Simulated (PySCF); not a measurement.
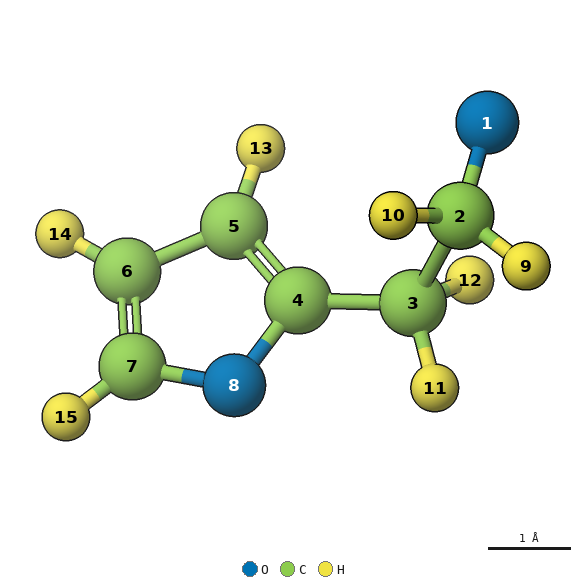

The view is orthographic, and the bar gives the scale. State: charge −1, singlet. Geometry: a frame of a GFN2-xTB molecular-dynamics simulation, not a minimum.

Give an XYZ file in the frame of the picture: x to the right, y up, z towards the viewer, origin at the mean of the atomic positions.

```xyz
15
C6H7O2
O    2.21   1.88   0.72
C    1.88   0.74   1.19
C    1.30  -0.33   0.11
C   -0.10  -0.30  -0.30
C   -0.89   0.61  -1.00
C   -2.19   0.06  -1.00
C   -2.13  -1.11  -0.29
O   -0.88  -1.34   0.11
H    2.69   0.12   1.67
H    1.06   0.74   2.03
H    1.57  -1.37   0.45
H    2.00  -0.05  -0.76
H   -0.56   1.56  -1.43
H   -3.02   0.52  -1.41
H   -2.94  -1.72  -0.08
```

Run time: the PBE0/pcSseg-1 NMR shielding run behind this (15 atoms in its input) took 21 s (wall time) on one thread (processor not recorded).
